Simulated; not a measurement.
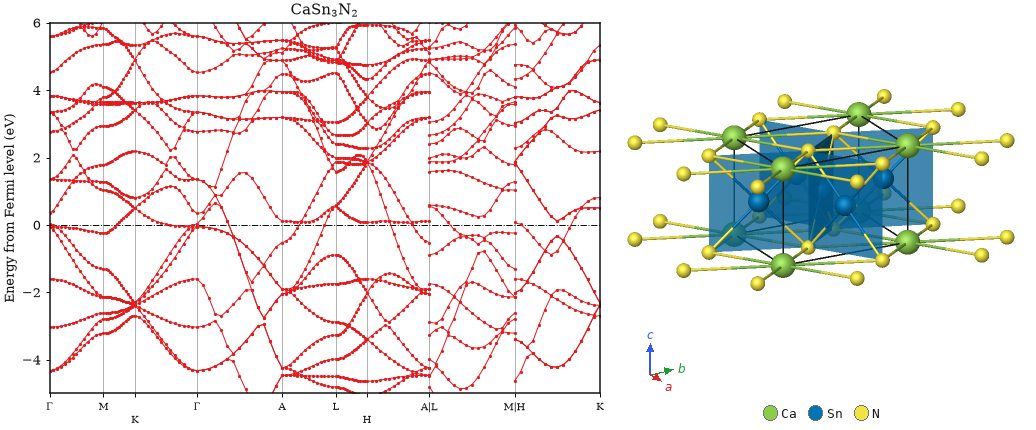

Band structure, beside the structure. Energies are counted from the Fermi level.

The input:

```
crystal:
  lattice:
    - [6.2989924568, -2.9e-09, 0.0]
    - [-3.1494962259, 5.4550874873, 0.0]
    - [0.0, 0.0, 3.4583570177]
  atoms:
    - { symbol: Ca, position: [0.0, 0.0, 0.0] }
    - { symbol: Sn, position: [0.5, 0.0, 0.5] }
    - { symbol: Sn, position: [0.5, 0.5, 0.5] }
    - { symbol: Sn, position: [0.0, 0.5, 0.5] }
    - { symbol: "N", position: [0.3333333333, 0.6666666667, 0.0] }
    - { symbol: "N", position: [0.6666666667, 0.3333333333, 0.0] }
basis:
  ecutwfc: 420
kpoints:
  mp_grid: { grid: [6, 6, 10] }
  band_path:
    path:
      - [[0.0, 0.0, 0.0], [0.5, 0.0, 0.0], [0.33333333, 0.33333333, 0.0], [0.0, 0.0, 0.0], [0.0, 0.0, 0.5], [0.5, 0.0, 0.5], [0.33333333, 0.33333333, 0.5], [0.0, 0.0, 0.5]]
      - [[0.5, 0.0, 0.5], [0.5, 0.0, 0.0]]
      - [[0.33333333, 0.33333333, 0.5], [0.33333333, 0.33333333, 0.0]]
    npoints: 14
hamiltonian:
  xc: pbe
scf:
  occupations: { method: gaussian, width: 0.1 }
  n_extra_bands: 15
output:
  forces: true
  stress: true
  eigenvalues: true
  populations: true
  dos: { projected: true, de: 0.02, nscf_kmesh: { grid: [8, 8, 12] } }
  bader: true
  write_density: true
  write_potential: true
  elf: true
  volumetric_format: npy
```

Launched with:
```bash
dft run input.yaml --threads 1 --pin off --max-ram 2560MiB --backend cpu --events-out ev --progress --plain --runs-dir out
```

> Does this material conduct, going by its bands?

A metal: 2 bands cross the Fermi level along this path.

The structure is an invented one, so it need not be a known or stable phase.

The PBE single point behind this (6 atoms in its input) took 61 s (wall time) on one thread of Arm Neoverse V2, with a peak memory of 0.62 GiB. The host was shared with other jobs. The program was a development build.
